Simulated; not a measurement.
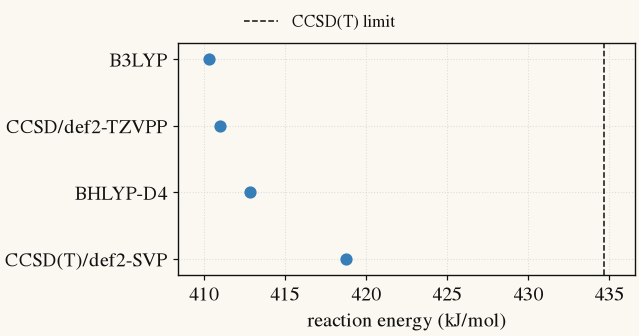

Electronic reaction energy of C₃H₇FSn (C[CH](C)[Sn][F]) [singlet] → C₂H₅FSn (C[CH2][Sn][F]) [singlet] + CH₂ ([CH2]) [triplet] (SMILES in brackets) at several levels (functionals in def2-TZVPP unless a basis is named), isolated molecules at PBE0-D4 triple-zeta geometries, minima by their frequencies, no zero-point or thermal terms. The line is frozen-core CCSD(T) at the basis limit (MP2 extrapolated from triple and quadruple zeta, plus CCSD(T) less MP2 in a smaller set). No dispersion term is added to B3LYP. The distance of CCSD/def2-TZVPP and CCSD(T)/def2-SVP to the limit includes basis error. Core potentials past Kr. The limit lies 11.2 kJ/mol from CCSD(T)/def2-TZVPP, so the line itself is uncertain by a part of that.

Which level comes closest to the line (CCSD(T) limit), and which misses most?

Answer. Closest CCSD(T)/def2-SVP (418.8 kJ/mol), against 434.7 kJ/mol; farthest B3LYP (410.4 kJ/mol).

What range do the values span, the line included?

Answer. From 410.4 kJ/mol (B3LYP) to 434.7 kJ/mol (CCSD(T) limit).

Caveats: outer-core shells are correlated without core-valence functions, which makes the correlated values less sure; spin-orbit coupling is left out, and with Sn it can shift these values; one conformer of each flexible molecule; other spin states of the triplet species weren't compared here.
